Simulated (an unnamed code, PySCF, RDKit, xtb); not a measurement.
**WSOF2: which of the isomers drawn lies lowest?**

Which of a sample of isomers of WSOF2 is the most stable in the gas at 298.15 K, and what are its properties? The sample is small against all isomers, and the most stable one of this formula need not be in it. One structure proposed beforehand is put among the starts (marked given), to see whether the search confirms or beats it.

The funnel: GFN2-xTB relaxations, single points with a density functional, relaxations at PBE0-D4/def2-SVP, harmonic vibrations, and a last energy at a higher level. All values are calculated.

1 further run of the same task is left out (set aside as unsound or not needed).

## 1. Possible bonding patterns

Isomers were drawn by moving bonds and hydrogen atoms under normal valences; this is a sample, not all of them. O–O, O–halogen and N–halogen bonds and N–N–N chains are not drawn. That gives 1 candidate.

```
label                 SMILES     spin
 c957  [O]=[W]([F])([F])=[S]  singlet
```

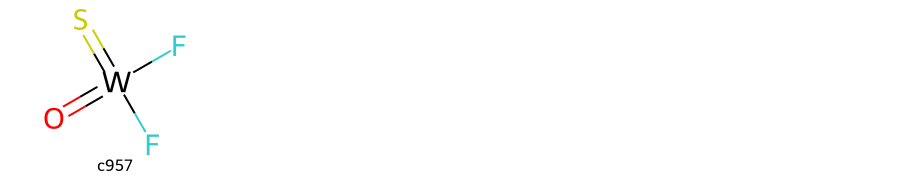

Structural formulas of the candidates.

Candidates are built by distance geometry, with a force field where one applies, in up to four conformers (letters a to d). 6 more come from a given structure, shaken or with two atoms exchanged.

## 2. First filter: tight binding

All 8 starts are relaxed the same way. One of them, c026 (given structure shaken), in full:

start.xyz reads:

```xyz
5
c026
F      2.026405    -0.594103     0.471602
F     -1.252619    -1.082424    -1.510310
O     -0.992363    -1.266171     1.878253
S      0.708710     2.573613    -0.478127
W      0.066398     0.122925    -0.073323
```

Command:

```
$ xtb start.xyz --gfn 2 --opt
```

The log of the run, cut to the lines that bear on the results:

```text
* xtb version 6.7.1
[...]
          :  # basis functions                  32          :
[...]
          :  # electrons                        32          :
[...]
          :  Hamiltonian                  GFN2-xTB          :
[...]
          :  net charge                          0          :
          :  unpaired electrons                  0          :
[...]
   *** convergence criteria satisfied after 115 iterations ***
[...]
   *** GEOMETRY OPTIMIZATION CONVERGED AFTER 15 ITERATIONS ***
[...]
   *** convergence criteria satisfied after 3 iterations ***
[...]
         ::                     SUMMARY                     ::
         :::::::::::::::::::::::::::::::::::::::::::::::::::::
         :: total energy             -19.385979850419 Eh    ::
         :: gradient norm              0.000117364913 Eh/a0 ::
         :: HOMO-LUMO gap              2.350433151458 eV    ::
         ::.................................................::
         :: SCC energy               -19.436743448331 Eh    ::
         :: -> isotropic ES           -0.110653087980 Eh    ::
         :: -> anisotropic ES         -0.004813719423 Eh    ::
         :: -> anisotropic XC          0.001438139524 Eh    ::
         :: -> dispersion             -0.003795465331 Eh    ::
         :: repulsion energy           0.050763597912 Eh    ::
         :: add. restraining           0.000000000000 Eh    ::
         :: total charge              -0.000000000000 e     ::
         :::::::::::::::::::::::::::::::::::::::::::::::::::::
[...]
        16        2.0000           -0.4221693             -11.4878 (HOMO)
        17                         -0.3357924              -9.1374 (LUMO)
[...]
     #   Z          covCN         q      C6AA      α(0)
     1   9          0.759    -0.302    12.345     4.150
     2   9          0.759    -0.302    12.345     4.150
     3   8          0.830    -0.512    24.070     6.577
     4  16          0.947    -0.294   151.734    20.835
     5  74          3.296     1.410   354.572    41.531
[...]
     #   Z sym  total        # sym  WBO       # sym  WBO       # sym  WBO
 ---------------------------------------------------------------------------
     1   9      1.180 --     5      0.987
     2   9      1.180 --     5      0.987
     3   8      2.362 --     5      2.074     4      0.165
     4  16      2.511 --     5      2.155     3      0.165
     5  74      6.204 --     4      2.155     3      2.074     1      0.987
                             2      0.987
 ---------------------------------------------------------------------------
[...]
molecular dipole:
                 x           y           z       tot (Debye)
 q only:        0.150       0.128      -0.251
   full:        0.379      -1.362      -0.622       3.925
molecular quadrupole (traceless):
[...]
          | TOTAL ENERGY              -19.385979850419 Eh   |
          | GRADIENT NORM               0.000117364913 Eh/α |
          | HOMO-LUMO GAP               2.350433151458 eV   |
           -------------------------------------------------
[...]
```

## 3. Distinct minima at GFN2-xTB

4 of the 8 relaxations converged; 3 ended on a minimum already found. 1 distinct structure remains:

```csv
label,start,SMILES after,spin,energy (kcal/mol)
c014,altered,[O]=[W]([F])([F])=[S],singlet,0.0
```

## 4. Second filter: single points

A choice of the minima (the low ones first, few conformers of a pattern, up to a cap) and the lowest that fell apart get a single point at r2SCAN-D4/def2-SVP on the tight-binding geometry. The lowest singlets are also tried as triplets at the same geometry (label ending in t). The first, c014:

input.yaml reads:

```yaml
crystal:
  periodic: [false, false, false]
  atoms:
    - {symbol: F, position_ang: [-0.813627, -0.640549, 1.444564]}
    - {symbol: F, position_ang: [-0.820695, -1.031363, -1.215209]}
    - {symbol: O, position_ang: [1.750546, -0.464710, 0.053175]}
    - {symbol: S, position_ang: [-0.201738, 2.102393, -0.318976]}
    - {symbol: W, position_ang: [0.135414, -0.039371, -0.005054]}
basis:
  gaussian: {orbitals: def2-SVP}
scf: {lower_state_search: "off"}
hamiltonian: {xc: r2scan, dispersion: d4}
output: {orbitals: {seedname: orbitals}}
```

Command:

```
$ dft run input.yaml --threads 2 --pin off --max-ram 5220MiB --events-out events.jsonl --progress --plain --runs-dir runs
```

The log of the run, cut to the lines that bear on the results:

```text
Warning: RAYON_NUM_THREADS=2 ignored (pool sized by the plan → 2); use --threads N
Functional definition: r2SCAN
  name "r2SCAN"
[...]
951 factors; their error is unknown
[...]
mean field -20135.17487923 eV, -739.9540287001 hartree, gradient 7.4e-6 eV, S^2 0.000000; 0 other end points of the search recorded, 0 dependent functions left out
reference -20135.17490088 eV, -739.9540294957 hartree; 28, 28 occupied and 64, 64 virtual orbitals, 951 factors
Total energy: -20135.20579700 eV, -739.9551649070 hartree
Checks for a lower state left out: stability, starts, cluster_reference, orbital_swaps, neighbouring_geometries, increment
```

Run time: 1.8 s. Hardware: 2 threads of Arm Neoverse V2, shared host.

Relative energies in kcal/mol, each column from its lowest structure that stays in one piece:

| label | SMILES | spin | GFN2-xTB | r2SCAN-D4/def2-SVP |
| --- | --- | --- | --- | --- |
| c014 | [O]=[W]([F])([F])=[S] | singlet | 0.0 | 0.0 |
| c014t | [O]=[W]([F])([F])=[S] | triplet | – | 63.4 |

## 5. Refinement at PBE0-D4/def2-SVP

2 candidates are relaxed at PBE0-D4/def2-SVP (chosen among the lowest in one piece, with other spins of them). The first, c014:

Changes to input.yaml since step 4:

```diff
@@ -1 +1,3 @@
+basis:
+  gaussian: {orbitals: def2-SVP}
 crystal:
@@ -8,6 +10,5 @@
     - {symbol: W, position_ang: [0.135414, -0.039371, -0.005054]}
-basis:
-  gaussian: {orbitals: def2-SVP}
+magnetization: {spin_polarized: false}
+hamiltonian: {xc: {name: PBE0}, dispersion: d4}
 scf: {lower_state_search: "off"}
-hamiltonian: {xc: r2scan, dispersion: d4}
-output: {orbitals: {seedname: orbitals}}
+relax: {f_tol: 0.003}
```

Command:

```
$ dft run input.yaml --threads 2 --pin off --max-ram 5220MiB --events-out events.jsonl --progress --plain --runs-dir runs
```

The log of the run, cut to the lines that bear on the results:

```text
Warning: RAYON_NUM_THREADS=2 ignored (pool sized by the plan → 2); use --threads N
[...]
Functional definition: PBE0
  name "PBE0"
[...]
931 factors; integrals over basis functions are off by at most 2.3e-4 eV
[...]
mean field -20126.16069761 eV, -739.6227636355 hartree, gradient 2.1e-6 eV, S^2 0.000000; 0 other end points of the search recorded, 0 dependent functions left out
[...]
reference -20126.16074335 eV, -739.6227653165 hartree; 28, 28 occupied and 64, 64 virtual orbitals, 931 factors
relax step   1: F+E_penalty+E_count = -20126.28090392 eV  Δ(F+E_penalty+E_count) = +0.000e0 eV  max|allowed force component| = 2.319e0 eV/Å  Δτ_max = 0.0000 Å  (19 SCF iters, accepted)
[...]
relax step   6: F+E_penalty+E_count = -20126.64377901 eV  Δ(F+E_penalty+E_count) = -2.648e-5 eV  max|allowed force component| = 6.881e-3 eV/Å  Δτ_max = 0.0021 Å  (25 SCF iters, accepted)
[...]
relax step   7: F+E_penalty+E_count = -20126.64378105 eV  Δ(F+E_penalty+E_count) = -2.038e-6 eV  max|allowed force component| = 6.475e-4 eV/Å  Δτ_max = 0.0003 Å  (15 SCF iters, accepted)
Total energy: -20126.64382819 eV, -739.6405183570 hartree
Atom 0 at    -0.719712    -0.526790     1.657559 Å, force     0.000078     0.000116    -0.000274 eV/Å
Atom 1 at    -0.728035    -0.983910    -1.452516 Å, force     0.000080     0.000191     0.000229 eV/Å
Atom 2 at     1.666423    -0.436877     0.049316 Å, force    -0.000114     0.000139    -0.000020 eV/Å
Atom 3 at    -0.179956     1.983071    -0.301428 Å, force     0.000015     0.000201    -0.000030 eV/Å
Atom 4 at     0.011179    -0.109095     0.005568 Å, force    -0.000058    -0.000647     0.000095 eV/Å
Dipole moment:    -0.219164    -0.147246     0.022229 e Å
Checks for a lower state left out: stability, starts, cluster_reference, orbital_swaps, neighbouring_geometries, increment
```

Run time: 12 s. Hardware: 2 threads of Arm Neoverse V2, shared host.

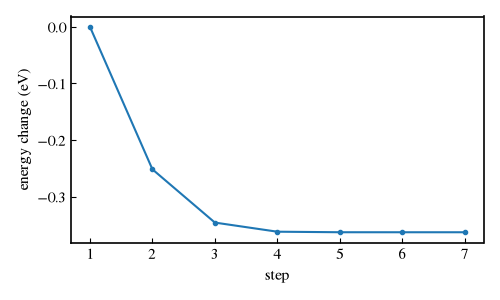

Energy along the run, all evaluated steps.

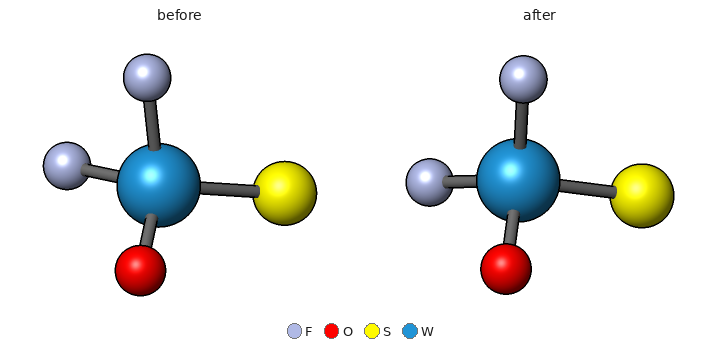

Before and after, at one scale.

After the run. Bond lengths: F1–W5 1.854 Å, F2–W5 1.854 Å, O3–W5 1.688 Å, S4–W5 2.123 Å. Angles: F1–W5–F2 115.9°, F1–W5–O3 108.6°, F1–W5–S4 108.4°, F2–W5–O3 108.6°, F2–W5–S4 108.4°, O3–W5–S4 106.5°.

## 6. Ranking at PBE0-D4/def2-SVP

```
label     spin  r2SCAN-D4/def2-SVP (kcal/mol)  PBE0-D4/def2-SVP, relaxed (kcal/mol)     time
 c014  singlet                            0.0                                   0.0     12 s
c014t  triplet                           63.4                                  54.2  2.8 min
```

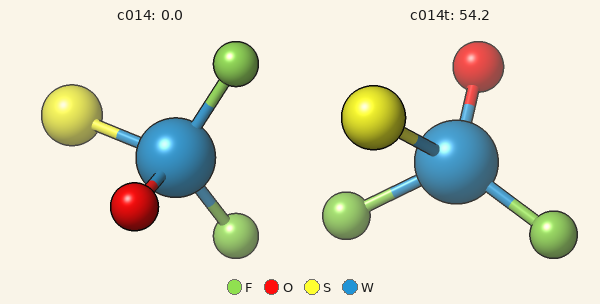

The relaxed structures, with energies at PBE0-D4/def2-SVP in kcal/mol.

## 7. Vibrations and thermal terms

The lowest few in one piece go on as finalists. Harmonic vibrations at PBE0-D4/def2-SVP test each finalist and give the zero-point energy and the thermal terms. The first, c014:

input.yaml reads:

```yaml
crystal:
  periodic: [false, false, false]
  atoms:
    - {symbol: F, position_ang: [-0.719712, -0.526790, 1.657559]}
    - {symbol: F, position_ang: [-0.728035, -0.983910, -1.452516]}
    - {symbol: O, position_ang: [1.666423, -0.436877, 0.049316]}
    - {symbol: S, position_ang: [-0.179956, 1.983071, -0.301428]}
    - {symbol: W, position_ang: [0.011179, -0.109095, 0.005568]}
basis:
  gaussian:
    orbitals: def2-SVP
hamiltonian:
  xc: {name: PBE0}
  dispersion: d4
scf:
  lower_state_search: "off"
phonons: {}
```

Command:

```
$ dft run input.yaml --threads 2 --pin off --max-ram 5220MiB --events-out events.jsonl --progress --plain --runs-dir runs
```

The log of the run, cut to the lines that bear on the results:

```text
Warning: RAYON_NUM_THREADS=2 ignored (pool sized by the plan → 2); use --threads N
[... 2 set-up lines as earlier in the session ...]
[...]
933 factors; integrals over basis functions are off by at most 1.9e-4 eV
[...]
mean field -20126.52232574 eV, -739.6360532242 hartree, gradient 2.1e-6 eV, S^2 0.000000; 0 other end points of the search recorded, 0 dependent functions left out
[...]
reference -20126.52237288 eV, -739.6360549564 hartree; 28, 28 occupied and 64, 64 virtual orbitals, 933 factors
[...]
933 factors; integrals over basis functions are off by at most 1.9e-4 eV
mean field -20126.52229846 eV, -739.6360522217 hartree, gradient 3.3e-6 eV, S^2 0.000000; 0 other end points of the search recorded, 0 dependent functions left out
[...]
reference -20126.52234559 eV, -739.6360539538 hartree; 28, 28 occupied and 64, 64 virtual orbitals, 933 factors
[...]
933 factors; integrals over basis functions are off by at most 1.9e-4 eV
[...]
mean field -20126.52212344 eV, -739.6360457899 hartree, gradient 3.3e-6 eV, S^2 0.000000; 0 other end points of the search recorded, 0 dependent functions left out
[...]
reference -20126.52217058 eV, -739.6360475221 hartree; 28, 28 occupied and 64, 64 virtual orbitals, 933 factors
Total energy: -20126.64382930 eV, -739.6405183978 hartree
Atom 0 at    -0.719712    -0.526790     1.657559 Å, force     0.000091     0.000118    -0.000279 eV/Å
Atom 1 at    -0.728035    -0.983910    -1.452516 Å, force     0.000092     0.000193     0.000233 eV/Å
Atom 2 at     1.666423    -0.436877     0.049316 Å, force    -0.000065     0.000153    -0.000022 eV/Å
Atom 3 at    -0.179956     1.983071    -0.301428 Å, force     0.000037     0.000233    -0.000034 eV/Å
Atom 4 at     0.011179    -0.109095     0.005568 Å, force    -0.000155    -0.000697     0.000103 eV/Å
Dipole moment:    -0.219165    -0.147245     0.022229 e Å
Vibrations: 176.45 190.19 203.52 255.46 291.12 573.36 714.19 724.82 1057.34 cm⁻¹, zero-point energy 0.259527 eV
Checks for a lower state left out: stability, starts, cluster_reference, orbital_swaps, neighbouring_geometries, increment
```

Wall time 29 s (2 threads of Arm Neoverse V2, shared host).

## 8. Thermal terms of the finalists

At 298.15 K and 1 atm, ideal gas, rigid rotor and harmonic oscillator:

```csv
label,SMILES,spin,point group,lowest mode (cm⁻¹),zero-point (kcal/mol),G − E (kcal/mol)
c014,[O]=[W]([F])([F])=[S],singlet,Cs,176,6.0,-13.9
c014t,[O][W]([F])([F])[S] ‡,triplet,C1,95,5.3,-16.5
```

Chiral structures get −RT ln 2 for their mirror image.

‡ marks the bonded skeleton alone, with all bonds drawn single: no Lewis structure was assigned that passes a check against the bond lengths.

## 9. Energies at the top level

Single points at CCSD(T)/def2-SVP + MP2/def2-TZVPP - MP2/def2-SVP on the refined geometries decide the order.

c014, CCSD(T)/def2-SVP:

input.yaml reads:

```yaml
crystal:
  periodic: [false, false, false]
  atoms:
    - symbol: F
      position_ang: [-0.719712, -0.526790, 1.657559]
    - symbol: F
      position_ang: [-0.728035, -0.983910, -1.452516]
    - symbol: O
      position_ang: [1.666423, -0.436877, 0.049316]
    - symbol: S
      position_ang: [-0.179956, 1.983071, -0.301428]
    - symbol: W
      position_ang: [0.011179, -0.109095, 0.005568]
basis:
  gaussian: {orbitals: def2-SVP}
correlation: {method: ccsd_t, frozen_orbitals: {S: 5, F: 1, W: 0, O: 1}}
```

Command:

```
$ dft run input.yaml --threads 2 --pin off --max-ram 5220MiB --events-out events.jsonl --progress --plain --runs-dir runs
```

The log of the run, cut to the lines that bear on the results:

```text
Warning: RAYON_NUM_THREADS=2 ignored (pool sized by the plan → 2); use --threads N
Functional definition: HF
  name "HF"
[...]
853 factors; integrals over basis functions are off by at most 9.4e-4 eV
[...]
mean field -20066.82400536 eV, -737.4421804151 hartree, gradient 2.4e-6 eV, S^2 0.000000; 0 other end points of the search recorded, 0 dependent functions left out
8 core orbitals not correlated: weight in the atoms' cores, before any rotation towards them, 1.000 or more for the frozen orbitals, at most 0.000 for the correlated occupied ones
reference -20066.82400536 eV, -737.4421804151 hartree; 20, 20 occupied and 64, 64 virtual orbitals, 853 factors
second order -29.49621347 eV of doubles, -0.00000000 eV of singles
cycle   1  -26.10289018 eV  change     3.4e0 eV  update   3.0e-1
[...]
cycle  14  -27.97954089 eV  change    2.2e-5 eV  update   5.0e-6
perturbative correction -1.32819548 eV, -0.0488102838 hartree
Total energy: -20096.13174173 eV, -738.5192198613 hartree
```

Run time: 4.5 s. Hardware: 2 threads of Arm Neoverse V2, shared host.

## 10. c014 at MP2/def2-TZVPP

input.yaml reads:

```yaml
crystal:
  periodic: [false, false, false]
  atoms:
    - {symbol: F, position_ang: [-0.719712, -0.526790, 1.657559]}
    - {symbol: F, position_ang: [-0.728035, -0.983910, -1.452516]}
    - {symbol: O, position_ang: [1.666423, -0.436877, 0.049316]}
    - {symbol: S, position_ang: [-0.179956, 1.983071, -0.301428]}
    - {symbol: W, position_ang: [0.011179, -0.109095, 0.005568]}
basis:
  gaussian: {orbitals: def2-TZVPP}
correlation: {method: mp2, frozen_orbitals: {S: 5, F: 1, W: 0, O: 1}}
```

Command:

```
$ dft run input.yaml --threads 2 --pin off --max-ram 5220MiB --events-out events.jsonl --progress --plain --runs-dir runs
```

The log of the run:

```text
Warning: RAYON_NUM_THREADS=2 ignored (pool sized by the plan → 2); use --threads N
[... 2 set-up lines as earlier in the session ...]
  exchange = exact_x
  correlation = 0
1250 factors; integrals over basis functions are off by at most 8.2e-4 eV
mean field evaluation 1: about -20069.9771 eV, gradient 7.6e1 eV
mean field evaluation 2: about -20070.2561 eV, gradient 7.6e1 eV
mean field evaluation 4: about -20080.9785 eV, gradient 1.0e1 eV
mean field evaluation 8: about -20081.1916 eV, gradient 1.2e0 eV
mean field evaluation 16: about -20081.1965 eV, gradient 1.9e-6 eV
mean field -20081.19652897 eV, -737.9703609158 hartree, gradient 2.1e-6 eV, S^2 0.000000; 0 other end points of the search recorded, 0 dependent functions left out
8 core orbitals not correlated: weight in the atoms' cores, before any rotation towards them, 1.000 or more for the frozen orbitals, at most 0.000 for the correlated occupied ones
reference -20081.19652897 eV, -737.9703609158 hartree; 20, 20 occupied and 163, 163 virtual orbitals, 1250 factors
second order -38.77657817 eV of doubles, -0.00000000 eV of singles
Total energy: -20119.97310714 eV, -739.3953738797 hartree
```

Wall time 3.6 s (2 threads of Arm Neoverse V2, shared host).

## 11. c014t at CCSD(T)/def2-SVP

input.yaml reads:

```yaml
crystal:
  periodic: [false, false, false]
  atoms:
    - {symbol: F, position_ang: [-0.720981, -0.763338, 1.741225]}
    - {symbol: F, position_ang: [-0.783830, -0.600357, -1.484295]}
    - {symbol: O, position_ang: [1.782694, -0.388199, 0.097408]}
    - {symbol: S, position_ang: [-0.332468, 1.938002, -0.541688]}
    - {symbol: W, position_ang: [0.104485, -0.259708, 0.145850]}
basis:
  gaussian:
    orbitals: def2-SVP
magnetization:
  spin_polarized: true
  initial_magnetization: 2
correlation:
  method: ccsd_t
  frozen_orbitals: {S: 5, F: 1, W: 0, O: 1}
scf:
  omitted_lower_state_checks: [cluster_reference]
```

Command:

```
$ dft run input.yaml --threads 2 --pin off --max-ram 5220MiB --events-out events.jsonl --progress --plain --runs-dir runs
```

The log of the run, cut to the lines that bear on the results:

```text
Warning: RAYON_NUM_THREADS=2 ignored (pool sized by the plan → 2); use --threads N
[... 2 set-up lines as earlier in the session ...]
[...]
855 factors; integrals over basis functions are off by at most 8.5e-4 eV
[...]
mean field -20065.97400681 eV, -737.4109435445 hartree, gradient 2.7e-6 eV, S^2 2.033773; 10 other end points of the search recorded, 0 dependent functions left out
8 core orbitals not correlated: weight in the atoms' cores, before any rotation towards them, 1.000 or more for the frozen orbitals, at most 0.000 for the correlated occupied ones
reference -20065.97400681 eV, -737.4109435445 hartree; 21, 19 occupied and 63, 65 virtual orbitals, 855 factors
second order -27.13793865 eV of doubles, -0.00000000 eV of singles
cycle   1  -25.07926130 eV  change     2.1e0 eV  update   2.5e-1
[...]
cycle  23  -26.61675635 eV  change   -3.4e-5 eV  update   4.3e-5
perturbative correction -1.04990913 eV, -0.0385834490 hartree
Total energy: -20093.64067230 eV, -738.4276747480 hartree
Checks for a lower state left out: cluster_reference
```

It took 57 s on 2 threads of Arm Neoverse V2, shared host; peak memory 0.88 GiB.

## 12. Free energies and the winner

Energies in kcal/mol from c014; G adds the thermal terms to the CCSD(T)/def2-SVP + MP2/def2-TZVPP - MP2/def2-SVP energy. The columns left of the relaxed level are at the tight-binding geometries.

```
label                 SMILES     spin  r2SCAN-D4/def2-SVP  PBE0-D4/def2-SVP  HF/def2-SVP  MP2/def2-SVP  CCSD(T)/def2-SVP + MP2/def2-TZVPP - MP2/def2-SVP     G  share at equilibrium     T1
 c014  [O]=[W]([F])([F])=[S]  singlet                 0.0               0.0          0.0           0.0                                               0.0   0.0               100.0 %  0.022
c014t  [O][W]([F])([F])[S] ‡  triplet                63.4              54.2         19.6          74.0                                              59.2  56.7               < 0.1 %  0.030
```

‡ marks the bonded skeleton alone, with all bonds drawn single: no Lewis structure was assigned that passes a check against the bond lengths.

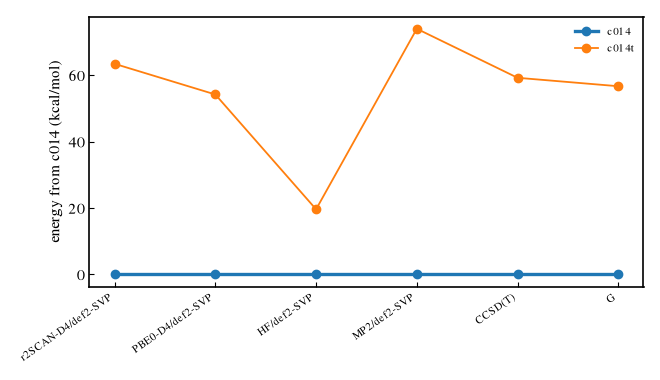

The finalists at each level, measured from c014.

Lowest found: c014, `[O]=[W]([F])([F])=[S]`, a singlet of point group Cs. Bond lengths: F1–W5 1.854 Å, F2–W5 1.854 Å, O3–W5 1.688 Å, S4–W5 2.123 Å. Angles: F1–W5–F2 115.9°, F1–W5–O3 108.6°, F1–W5–S4 108.4°, F2–W5–O3 108.6°, F2–W5–S4 108.4°, O3–W5–S4 106.5°.

```xyz
5

F    -0.7197   -0.5268    1.6576
F    -0.7280   -0.9839   -1.4525
O     1.6664   -0.4369    0.0493
S    -0.1800    1.9831   -0.3014
W     0.0112   -0.1091    0.0056
```

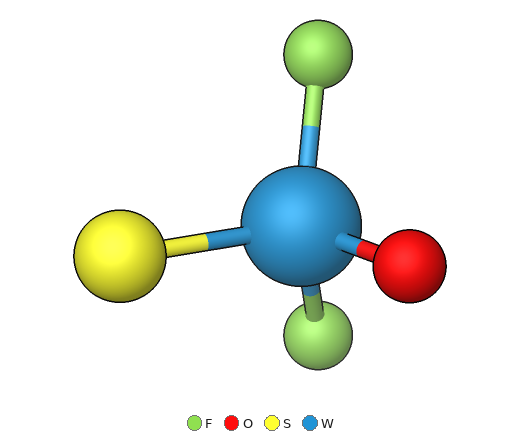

The lowest structure found, seen from a chosen angle (fluorine green, oxygen red, sulfur yellow, tungsten blue).

(Continued in part 2 of 2.)
